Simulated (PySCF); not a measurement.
## Electronic structure of C6H11FSi in real space

Input

```
{"job": {"kind": "nmr", "xc": "PBE0", "basis": "pcSseg-1"}, "charge": 0, "multiplicity": 1}
C     -3.076754    -0.277553    -0.101358
C     -1.799811    -0.611077    -0.163026
F     -1.481121    -1.911107    -0.412266
C     -0.611616     0.246652     0.037597
C      0.345389     0.215757    -1.164866
C      1.694244     0.760107    -0.708824
C      2.119497    -0.018100     0.539388
Si     0.504556    -0.305659     1.508768
H     -3.854363    -1.005977    -0.243856
H     -3.371564     0.735753     0.092591
H     -0.960338     1.269873     0.193422
H      0.468490    -0.816796    -1.498122
H     -0.057290     0.794044    -1.999489
H      2.437260     0.676105    -1.504066
H      1.587317     1.818772    -0.461484
H      2.885241     0.519807     1.094559
H      2.557426    -0.971365     0.241404
H      0.316300     0.589578     2.654197
H      0.287334    -1.699562     1.887970
```

Command:

```sh
OMP_NUM_THREADS=1 python probes_run.py task.json out
```

Geometry: GFN2-xTB.

Theory: PBE0/pcSseg-1, SCF density, gas phase, non-relativistic in PySCF 2.14.0.

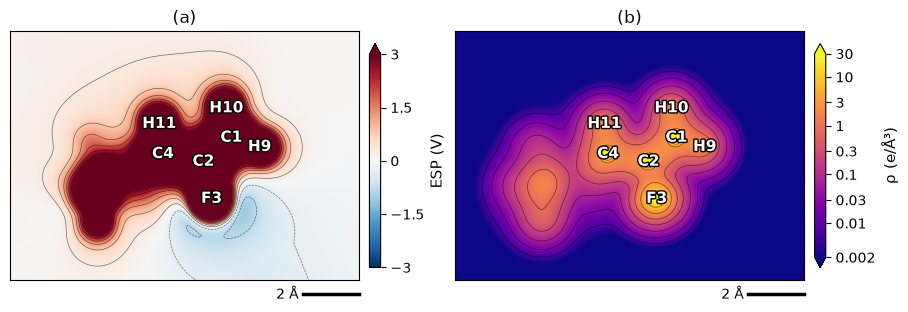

Figure 1. (a) molecular electrostatic potential; (b) electron density on the plane of atoms C1, C2 and C4.

Question: What does the map show?

Answer: The section cuts through C, F and H sites. C–C (1.32 Å): ρ is about 2.4 e/Å³ halfway. C–F (1.36 Å): ρ is about 2.2 e/Å³ halfway, with its minimum of 1.7 e/Å³ about 0.5 Å from C. C–H (1.07 Å): ρ is about 2 e/Å³ halfway. C–C (1.48 Å): ρ is about 1.8 e/Å³ halfway. In this plane, outside the dense part of the molecule, the potential is most negative (−1.1 V) near F3.

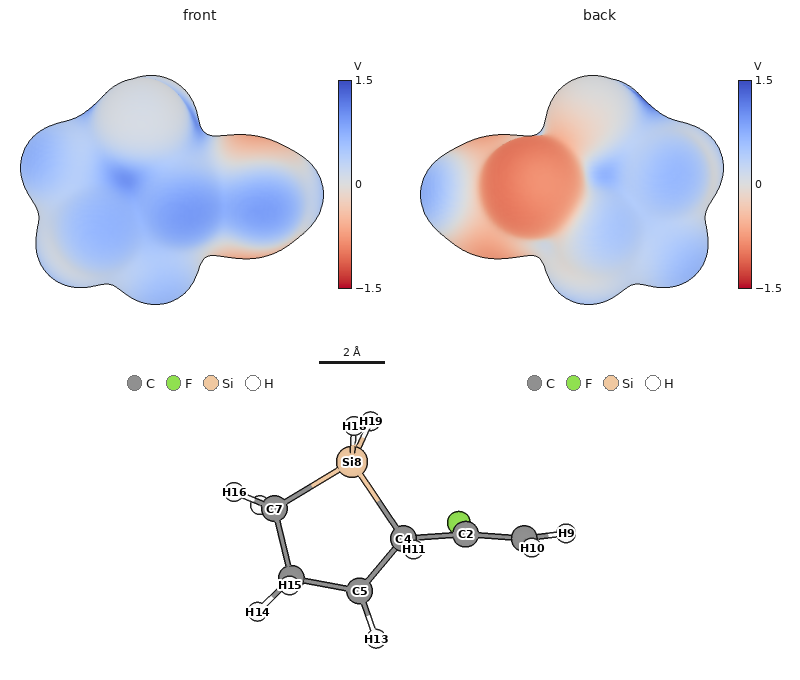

Figure 2. The molecular electrostatic potential painted on the density surface at 0.002 e/bohr³, seen from the front and from behind; the colour scale runs from red (negative) to blue (positive). The bare structure is drawn below in the same view.

Question: Describe the electrostatic potential map.

Answer: The most negative region (about −1.0 V) lies over F3, the most positive (about +1.1 V) over Si8.

Question: What dipole moment does the calculation give?

Answer: Its dipole moment is 1.77 D.

Run time: the PBE0/pcSseg-1 NMR shielding run behind this (19 atoms in its input) took 77 s of wall time on one thread of Arm Neoverse N1, with a peak memory of 0.88 GiB. The host was shared with other jobs, which can slow a run.
